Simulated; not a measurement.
# VN/GaN/VN: conductance against the thickness of the layer, part 3 of 6

Wanted: T(E), the conductance and its decay constant for VN/GaN/VN. Both electrodes are VN rock salt(001); the barrier is GaN rock salt(001) (non-polar). In the first transport cell, after relaxation, the nearest pair of electrode and barrier is N–Ga at 2.12 Å, along the normal, at the lower face and N–Ga at 2.12 Å, along the normal, at the upper one. All share a net of side 3.019 Å, which strains the lower electrode by +3.6 % and the barrier by +0.0 %, against typed lattice constants near PBE's. The first steps treat the bulk electrodes alone.

PBE DFT, plane waves, PAW files (the session's first sound run).

So far. Step 3 (Relaxation): The largest force component on a free atom ends at 0.025 eV/Å. The work functions of the outer faces are 3.80 and 3.80 eV.

The structure was built from a prototype and need not be the compound's stable phase.

## Step 4: Transmission over a wide range of energy

This step: PBE DFT, plane waves, PAW files; ballistic transmission by layer matching between semi-infinite leads.

System of this step: VN/GaN/VN. The cell holds 56 atoms: 28 N, 24 V and 4 Ga. Its edges and angles: a = 3.019 Å, b = 3.019 Å, c = 69.249 Å, α = 90.0°, β = 90.0°, γ = 90.0°. Regions: left electrode, 24 atoms (12 N and 12 V); barrier, 8 atoms (4 N and 4 Ga); right electrode, 24 atoms (12 N and 12 V). Vacuum lies along c.

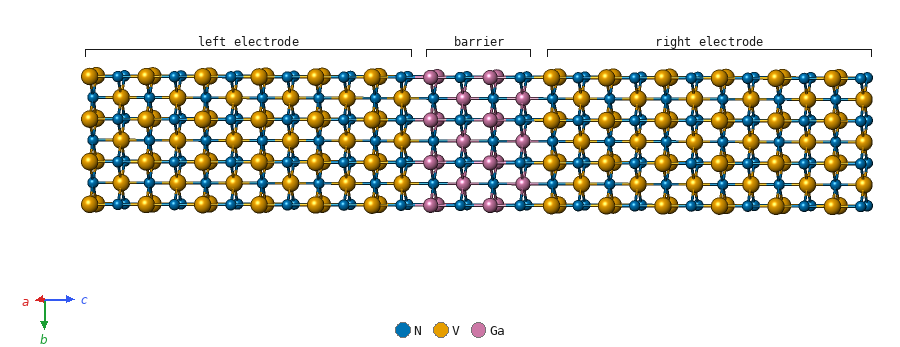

The cell of this step (nitrogen blue, vanadium orange, gallium pink). 1×3×1 cells are drawn. Some periodic images of atoms are drawn too.

The relaxed core is set between ideal electrode layers (this cell holds 4 atomic planes between the electrodes; where that differs from the relaxed slab, whole periods were copied in or cut out without a new relaxation), which the solver continues as semi-infinite leads. A wide energy window on a coarse mesh (12×12) shows where the Fermi level lies against the barrier's bands; the projected density of states shows how far the metals' states reach in.

Contents of input.yaml:

```yaml
crystal:
  lattice:
    - [3.019, 0.0, 0.0]
    - [0.0, 3.019, 0.0]
    - [0.0, 0.0, 69.2494230713]
  atoms:
    - { symbol: "N", position: [0.5, 0.5, 0.1010838746] }
    - { symbol: V, position: [0.0, 0.0, 0.1010838746] }
    - { symbol: "N", position: [0.0, 0.0, 0.1303101208] }
    - { symbol: V, position: [0.5, 0.5, 0.1303101208] }
    - { symbol: "N", position: [0.5, 0.5, 0.159536367] }
    - { symbol: V, position: [0.0, 0.0, 0.159536367] }
    - { symbol: "N", position: [0.0, 0.0, 0.1887626132] }
    - { symbol: V, position: [0.5, 0.5, 0.1887626132] }
    - { symbol: "N", position: [0.5, 0.5, 0.2179888593] }
    - { symbol: V, position: [0.0, 0.0, 0.2179888593] }
    - { symbol: "N", position: [0.0, 0.0, 0.2472151055] }
    - { symbol: V, position: [0.5, 0.5, 0.2472151055] }
    - { symbol: "N", position: [0.5, 0.5, 0.2764413517] }
    - { symbol: V, position: [0.0, 0.0, 0.2764413517] }
    - { symbol: "N", position: [0.0, 0.0, 0.3056675978] }
    - { symbol: V, position: [0.5, 0.5, 0.3056675978] }
    - { symbol: "N", position: [0.5, 0.5, 0.334893844] }
    - { symbol: V, position: [0.0, 0.0, 0.334893844] }
    - { symbol: "N", position: [0.0, 0.0, 0.3641200902] }
    - { symbol: V, position: [0.5, 0.5, 0.3641200902] }
    - { symbol: "N", position: [0.5, 0.5, 0.3933463364] }
    - { symbol: V, position: [0.0, 0.0, 0.3933463364] }
    - { symbol: "N", position: [0.0, 0.0, 0.4232994184] }
    - { symbol: V, position: [0.5, 0.5, 0.4210630569] }
    - { symbol: "N", position: [0.5, 0.5, 0.4534565065] }
    - { symbol: Ga, position: [0.0, 0.0, 0.4539280062] }
    - { symbol: "N", position: [0.0, 0.0, 0.4846008438] }
    - { symbol: Ga, position: [0.5, 0.5, 0.4845128003] }
    - { symbol: "N", position: [0.5, 0.5, 0.5153991681] }
    - { symbol: Ga, position: [0.0, 0.0, 0.515487202] }
    - { symbol: "N", position: [0.0, 0.0, 0.5465434602] }
    - { symbol: Ga, position: [0.5, 0.5, 0.5460719865] }
    - { symbol: "N", position: [0.5, 0.5, 0.5767005764] }
    - { symbol: V, position: [0.0, 0.0, 0.578936959] }
    - { symbol: "N", position: [0.0, 0.0, 0.6066536636] }
    - { symbol: V, position: [0.5, 0.5, 0.6066536636] }
    - { symbol: "N", position: [0.5, 0.5, 0.6358799098] }
    - { symbol: V, position: [0.0, 0.0, 0.6358799098] }
    - { symbol: "N", position: [0.0, 0.0, 0.665106156] }
    - { symbol: V, position: [0.5, 0.5, 0.665106156] }
    - { symbol: "N", position: [0.5, 0.5, 0.6943324022] }
    - { symbol: V, position: [0.0, 0.0, 0.6943324022] }
    - { symbol: "N", position: [0.0, 0.0, 0.7235586483] }
    - { symbol: V, position: [0.5, 0.5, 0.7235586483] }
    - { symbol: "N", position: [0.5, 0.5, 0.7527848945] }
    - { symbol: V, position: [0.0, 0.0, 0.7527848945] }
    - { symbol: "N", position: [0.0, 0.0, 0.7820111407] }
    - { symbol: V, position: [0.5, 0.5, 0.7820111407] }
    - { symbol: "N", position: [0.5, 0.5, 0.8112373868] }
    - { symbol: V, position: [0.0, 0.0, 0.8112373868] }
    - { symbol: "N", position: [0.0, 0.0, 0.840463633] }
    - { symbol: V, position: [0.5, 0.5, 0.840463633] }
    - { symbol: "N", position: [0.5, 0.5, 0.8696898792] }
    - { symbol: V, position: [0.0, 0.0, 0.8696898792] }
    - { symbol: "N", position: [0.0, 0.0, 0.8989161254] }
    - { symbol: V, position: [0.5, 0.5, 0.8989161254] }
kpoints:
  mp_grid: { grid: [10, 10, 1] }
scf:
  occupations: { method: fermi_dirac, width: 0.1 }
  max_iter: 150
hamiltonian:
  xc: pbe
output:
  transmission:
    kmesh: [12, 12]
    e_range: [-2.5, 2.5]
    de: 0.1
    leads: [[10, 12], [44, 46]]
  dos: { projected: true, e_range: [-6, 5], de: 0.05 }
  write_potential: true
  write_density: true
  volumetric_format: npy
  elf: true
```

Launch:

```console
$ dft run input.yaml --threads 4 --pin off --max-ram 10240MiB --backend cpu --events-out ev --progress --plain --runs-dir out
```

Numbers of over 12 decimals in the logs are rounded to 6 here.

What it wrote:

```text
Warning: the atoms were moved onto the symmetric positions of the space group found under crystal.symmetry.tolerance 1.0e-5 (fractional; no operation is sought that the atoms, as they stand in a round, miss by more than twice it, and no atom is moved by as much as it), and the run uses the moved positions. Before a round's move an operation carried an atom to 2.27e-6 Å from where it should land, the largest such dist [...]
[...]
Crystal: 56 atoms, lattice volume = 631.164 Å³
Basis set: ecut = 420 eV, 12143 PW (Γ)
Bands: 308, of which v1, the nominal top of the filled ones, is band 252 counted from 1 (251 counted from 0)
Symmetry: 16 space group operations
[...]
k-points: 21 of 100
[...]
SCF iter   1: F=—  HF=-95824.941344 eV  |F-HF|=—  |Δ(HF+E_count)|=         —  Δρ=1.80e-2  dr2=1.61e1  ethr=1.77e-3  ⟨swp⟩=5.6  Hψ=25056  notcnv=0
[...]
SCF iter  10: F=-95824.778761 eV  HF=-95824.778762 eV  |F-HF|=3.86e-8  |Δ(HF+E_count)|=   1.47e-8  Δρ=1.87e-6  dr2=3.89e-8  ethr=1.98e-11  ⟨swp⟩=5.0  Hψ=20046  notcnv=0
SCF 1 converged in 10 iterations: F = -95824.778761 eV  dr2 = 3.89e-8
[...]
transmission: 152 of 1484 steps passed
transmission: 299 of 1484 steps passed
[...]
transmission: 1484 of 1484 steps passed
WARN: The output density's exchange-correlation potential varies sharply where the density is thin. Do not read a vacuum level from v_tot or v_xc, or from such a field of the output density. On a cell that repeats whose density bears no net charge and no dipole along the vacuum's axis use v_es (v_loc + v_h of the components); under efield.dipole_correction with no amplitude use v_es + v_field, which holds any externa [...]
SCF converged after 10 iterations
Free energy (F): -95824.778761 eV
[...]
Internal energy: -95823.261044 eV  (E = F + TS)
E sigma→0 (E₀):  -95824.019903 eV
Entropy (-TS):   -1.517718 eV (-27.102 meV/atom)
Fermi energy:    13.289897 eV
[...]
--- Band table (eV; the first three rows and the last of 21) ---
  k-point 0: bands = [... 248 lower, 11.9935, 11.9935, 12.0010, 12.0010, 12.0391, 12.0391, 12.1367, 12.1367, ... 52 higher]
  k-point 1: bands = [... 248 lower, 12.1393, 12.1394, 12.1588, 12.1750, 12.2618, 12.2648, 12.3448, 12.3672, ... 52 higher]
  k-point 2: bands = [... 248 lower, 12.5262, 12.5262, 12.5707, 12.5725, 12.6137, 12.6218, 12.6638, 12.6653, ... 52 higher]
  k-point 20: bands = [... 248 lower, 13.4245, 13.4245, 13.4530, 13.4530, 13.4541, 13.4541, 13.7246, 13.7246, ... 52 higher]
--- Transmission ---
  basis      : 81 plane waves across, 53 finite elements along
  points     : 28, standing for a mesh of 12 x 12
  energies   : 51 from -2.500000 to 2.500000 eV about the Fermi level, 0.100000 eV apart; the leads are filled to 0.000000 eV, and channels, transmission and decay are at 0.000000 eV
  crystal 0  : N1V1, at the sites [10, 12], period 2.0239 Å, over 22.26 Å; its Hamiltonian steps by up to 4.8 meV
    offset         : up to 0.0000 Å between an atom of the period and one for which it stands
    channels       : 1.847222e0 a spin
    conductance    : none, the energies end too early or step too widely for 300 K: set another output.transmission.e_range or a lower de, or, where they end at an eighth of basis.ecutwfc, a higher one
    slowest decay  : 0.0441 /Å at (0.3333, 0.0833)
[...]
channels       : 1.847222e0 a spin
[...]
slowest decay  : 0.0431 /Å at (0.3333, 0.0833)
  junction   : crystal 0 to crystal 1, 17.43 to 50.42 Å
    transmission   : 3.403560e-2 a spin
[...]
```

The job ended after 4.2 min (4 threads of Arm Neoverse V2, shared host; peak memory 6.9 GiB).

Reading the cycles: dr2 is the Hartree energy of the density residual (eV), the measure of convergence; HF is the Harris–Foulkes estimate of the energy, which meets the free energy F at convergence.

This step gave:

```yaml
free_energy: -95824.7788 eV
fermi_energy: 13.29 eV
level_to_which_the_leads_are_filled: 0 eV from the Fermi level
transmission_at_the_fermi_level_a_spin_zone_mean: 0.03404
channels_of_the_lower_lead: 1.847
channels_of_the_upper_lead: 1.847
potential_step_in_the_lower_lead: 4.8 meV
potential_step_in_the_upper_lead: 4.8 meV
```

One spin. Table of transmission, zone mean by energy, zero at the Fermi level:

```csv
energy (eV),"transmission, zone mean"
-2.5000,0.0283
-2.3000,0.0791
-2.0000,0.0402
-1.8000,0.0197
-1.7000,0.0796
-1.5000,0.00234
-1.3000,0.00168
-1.0000,0.00180
-0.8000,0.00415
-0.5000,0.0155
-0.3000,0.00319
0.0000,0.0340
0.2000,0.0110
0.5000,0.0724
0.7000,0.127
0.8000,0.168
1.0000,0.0199
1.2000,0.0801
1.5000,0.120
1.6000,0.170
1.7000,0.166
2.0000,0.128
2.2000,0.118
2.3000,0.129
2.5000,0.235
```

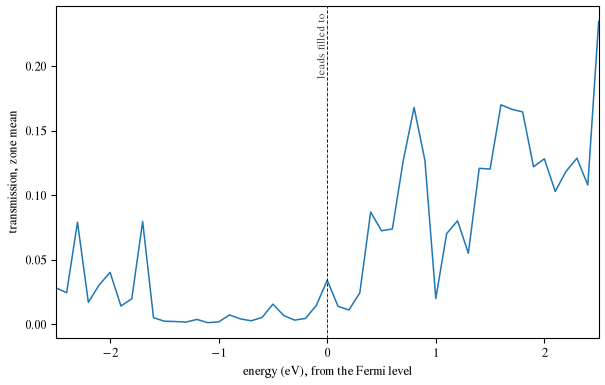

Transmission, zone mean, plotted against energy.

One spin. Open channels, zone mean against energy, zero at the Fermi level:

```
energy (eV)  lower lead  upper lead
      -2.50       0.347       0.347
      -2.20       0.431       0.431
      -1.90       0.576       0.576
      -1.60       0.882       0.882
      -1.30        1.06        1.06
      -1.00        1.25        1.25
      -0.70        1.31        1.31
      -0.40        1.53        1.53
      -0.10        1.74        1.74
       0.00        1.85        1.85
       0.10        1.96        1.96
       0.40        2.10        2.10
       0.70        1.97        1.97
       1.00        1.27        1.27
       1.30        1.91        2.02
       1.60        1.08        1.08
       1.90        1.01        1.01
       2.20        1.23        1.23
       2.50        1.38        1.38
```

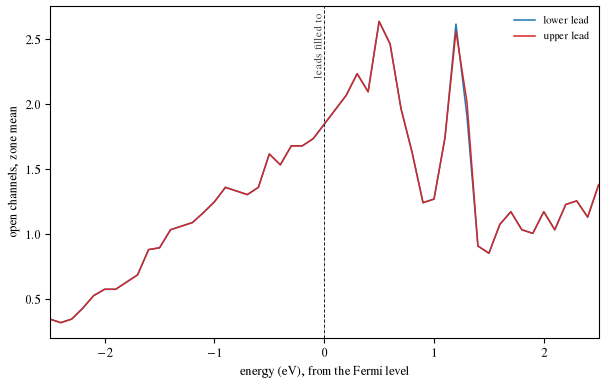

Open channels, zone mean against energy.

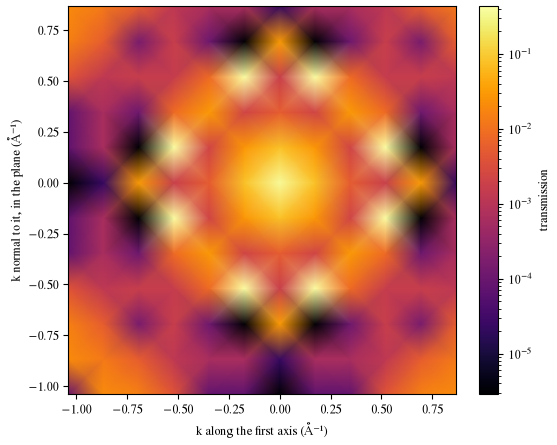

Transmission over k1 and k2. At 0.0000 eV from the Fermi level; zeros and values more than six decades under the largest are shown at that floor.

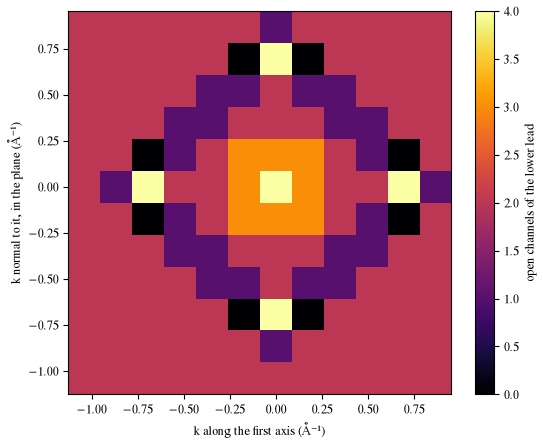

Open channels of the lower lead over k1 and k2. At 0.0000 eV from the Fermi level.

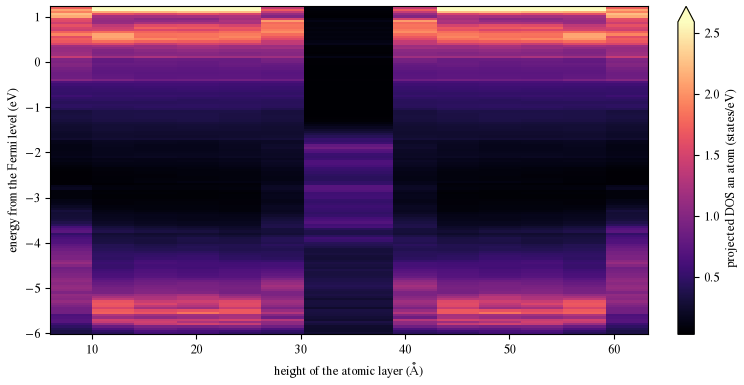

Projected DOS an atom over height of the atomic layer and energy from the Fermi level. Layers: VN VN VN VN VN VN VN VN VN VN VN VN GaN GaN GaN GaN VN VN VN VN VN VN VN VN VN VN VN VN; projections on atoms miss part of the total, and the computed bands can run out at the top of the range; a column is the mean of 2 neighbouring layers, the last of those left over.

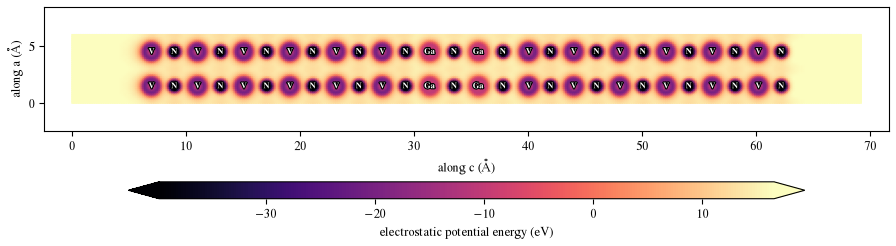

Electrostatic potential energy in the ca plane at fractional y = 0.000, with atoms of V and N and Ga within 0.2 Å of it. With pseudopotentials it is smooth inside the atoms' cores, unlike the true potential. The map starts off the cell's origin, so that atoms lie inside it.

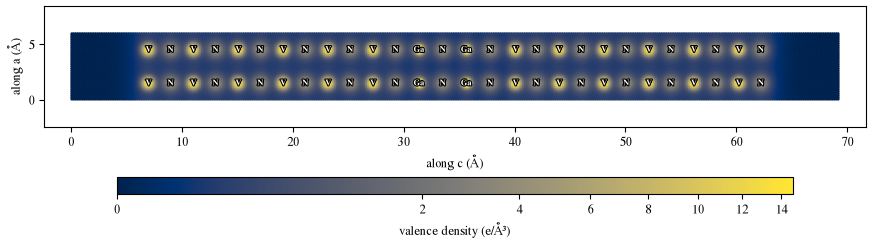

Valence density in the ca plane at fractional y = 0.000, with atoms of V and N and Ga within 0.2 Å of it. It is the smooth field of the valence electrons, not physical close to the nuclei. The map starts off the cell's origin, so that atoms lie inside it. The colour scale is stretched toward low values.

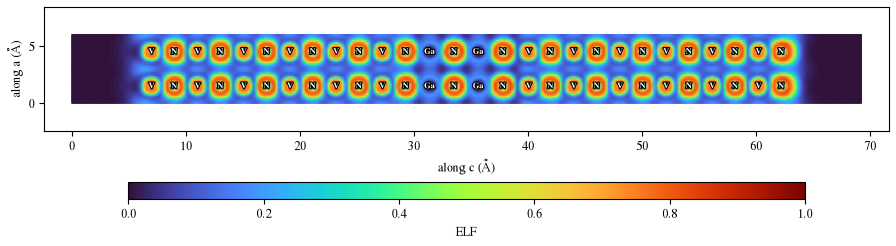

ELF in the ca plane at fractional y = 0.000, with atoms of V and N and Ga within 0.2 Å of it. It is the smooth field of the valence electrons, not physical close to the nuclei. The map starts off the cell's origin, so that atoms lie inside it.

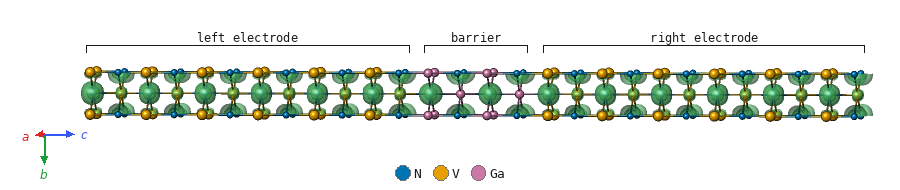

Surface of ELF = 0.75.

At the Fermi level the transmission is 0.034, as a zone mean for one spin on this coarse mesh. At the Fermi level the layers of this cell's barrier hold from 0.022 to 0.061 states an eV and atom. In the worse lead the potential repeats within 4.8 meV, which the program lets pass.

[end of part 3 of 6]

[Logs are printed without paths, hosts, clocks, repeated set-up lines and the standing remarks that a program may print on its own settings, such as how far it seeks lower states.]

[Hosts, paths, dates, database ids (printed as entryN), source tags and the programs' standing remarks are cut or masked in the printed files.]
